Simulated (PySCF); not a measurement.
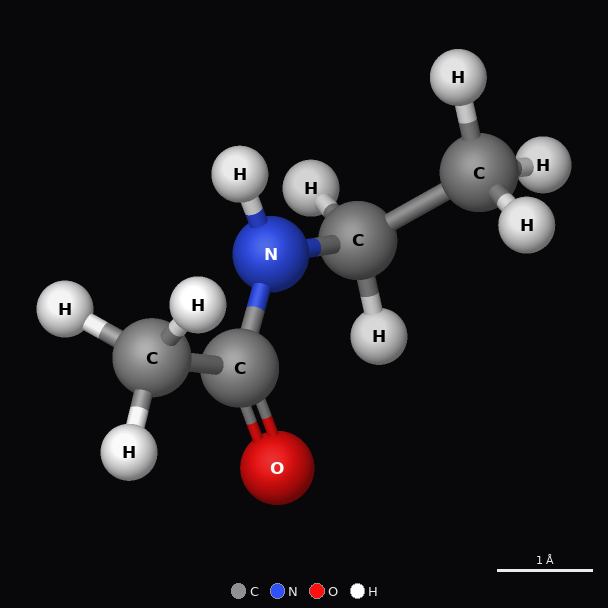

Rendered structure (ball-and-stick style). Double and triple bonds are drawn as two and three sticks.

The computed structure is the end point of a GFN2-xTB optimisation. No frequency run is at hand to confirm it as a minimum.

Which formula does it have?

C4H9NO, 15 atoms: 4 carbon, 9 hydrogen, 1 nitrogen and 1 oxygen.

Does it have rings?

It has no ring.

Name some functional groups or characteristic bonds that it holds.

Among them: amide.

What is its SMILES?

CCNC(C)=O

Which point group does it belong to?

C1.

More results for the same structure follow; atom numbers are the same in all pictures, views and colours differ.

Shape

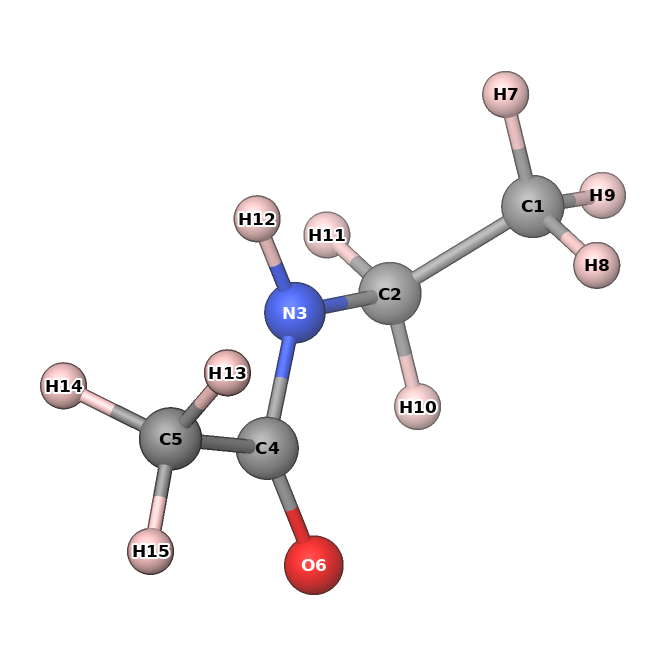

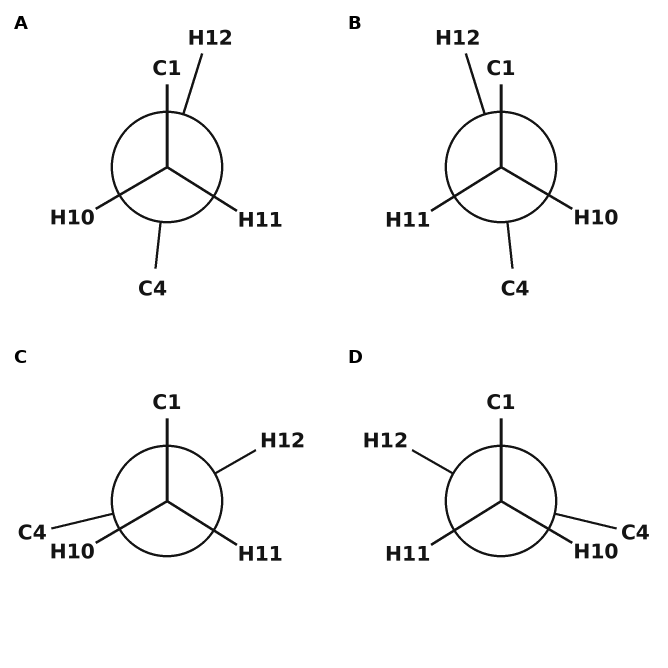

Depth is shown by fading: the farther an atom, the more it takes the colour of the background. Bonds that would overlap in a projection are set slightly apart. No frequency run is at hand to confirm it as a minimum.

Which Newman projection shows the view along C2–N3, with C2 in front?

C. The torsion angle C1–C2–N3–C4 is −113°, anticlinal.

Dipole moment

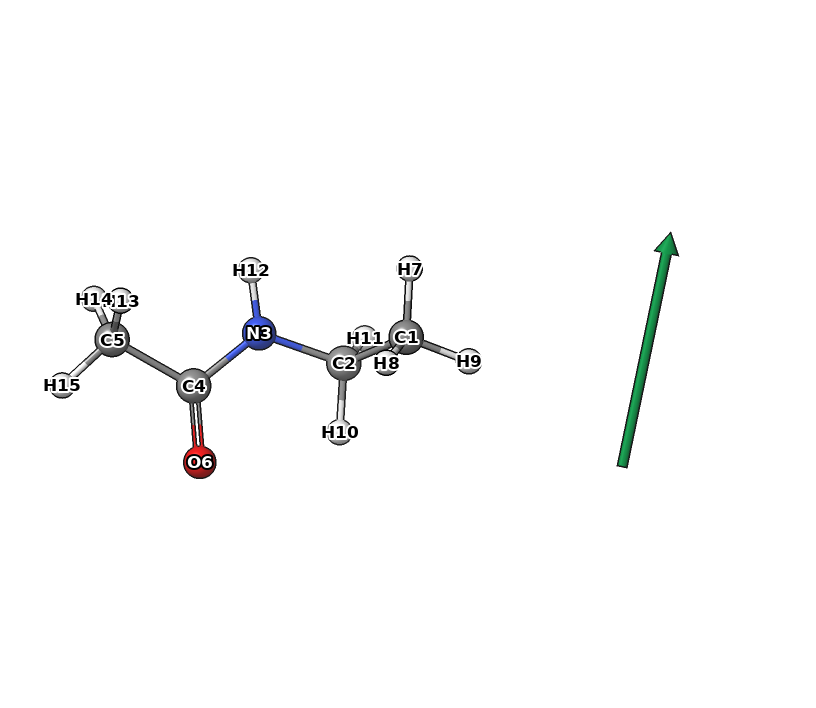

The arrow beside the molecule shows the direction of the dipole moment, from the negative to the positive end (its length means nothing). No frequency run is at hand to confirm it as a minimum. Method: PBE0/pcSseg-1, gas phase (PySCF 2.14.0).

Estimate the dipole moment.

3.82 D; it points from the side of O6 to the side of H7 (the outermost atoms at the two ends).

NMR shielding

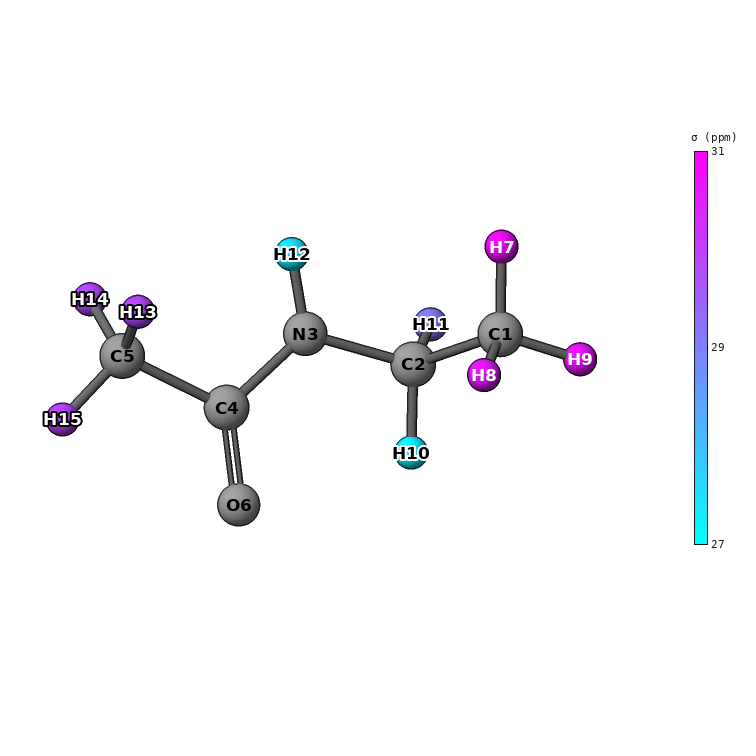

Atoms are coloured by their isotropic NMR shieldings (H only, the others grey). No frequency run is at hand to confirm it as a minimum. Level of theory: GIAO PBE0/pcSseg-1 NMR shielding, non-relativistic, gas phase (PySCF 2.14.0).

Which H atom is the most shielded (lowest chemical shift)?

H7 (30.75 ppm).

Which H atom is the least shielded (highest chemical shift)?

H10 (27.26 ppm).

How wide is the range of H shifts?

3.49 ppm.

Give the isotropic NMR shieldings of the H atoms atom by atom.

```json
{"atom": "H7", "σ (ppm)": "30.75"}
{"atom": "H8", "σ (ppm)": "30.61"}
{"atom": "H9", "σ (ppm)": "30.66"}
{"atom": "H10", "σ (ppm)": "27.26"}
{"atom": "H11", "σ (ppm)": "29.05"}
{"atom": "H12", "σ (ppm)": "27.40"}
{"atom": "H13", "σ (ppm)": "29.83"}
{"atom": "H14", "σ (ppm)": "29.80"}
{"atom": "H15", "σ (ppm)": "29.94"}
```

Quadrupole coupling

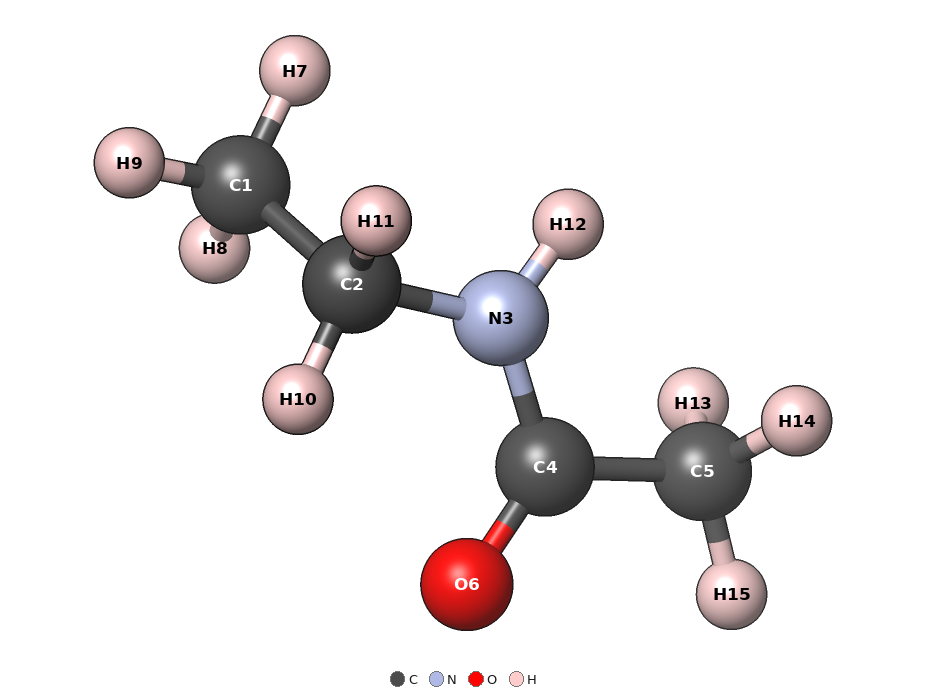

No frequency run is at hand to confirm it as a minimum. Electric field gradients from the ground-state density, PBE0/pcSseg-1 (PySCF 2.14.0), non-relativistic apart from any core potentials.

Give the largest field-gradient component, the quadrupole coupling constant and the asymmetry for 14N at N3 (Q = 20.44 mb), 17O at O6 (Q = −25.6 mb).

```tsv
atom	V_zz (a.u.)	e²qQ/h (MHz)	η
N3	−1.002	−4.81	0.07
O6	−1.611	9.69	0.01
```

Charges

The questions are on ESP-fitted charges. No frequency run is at hand to confirm it as a minimum. Properties computed with PBE0/pcSseg-1, gas phase (PySCF 2.14.0).

List the ESP-fitted charges.

```json
{"atom": "C1", "value (e)": "−0.35"}
{"atom": "C2", "value (e)": "0.43"}
{"atom": "N3", "value (e)": "−0.75"}
{"atom": "C4", "value (e)": "0.78"}
{"atom": "C5", "value (e)": "−0.63"}
{"atom": "O6", "value (e)": "−0.57"}
{"atom": "H7", "value (e)": "0.08"}
{"atom": "H8", "value (e)": "0.10"}
{"atom": "H9", "value (e)": "0.07"}
{"atom": "H10", "value (e)": "0.00"}
{"atom": "H11", "value (e)": "−0.03"}
{"atom": "H12", "value (e)": "0.36"}
{"atom": "H13", "value (e)": "0.16"}
{"atom": "H14", "value (e)": "0.16"}
{"atom": "H15", "value (e)": "0.18"}
```

Cost: the PBE0/pcSseg-1 NMR shielding run behind this (15 atoms in its input) took 16 s on one thread (processor not recorded).
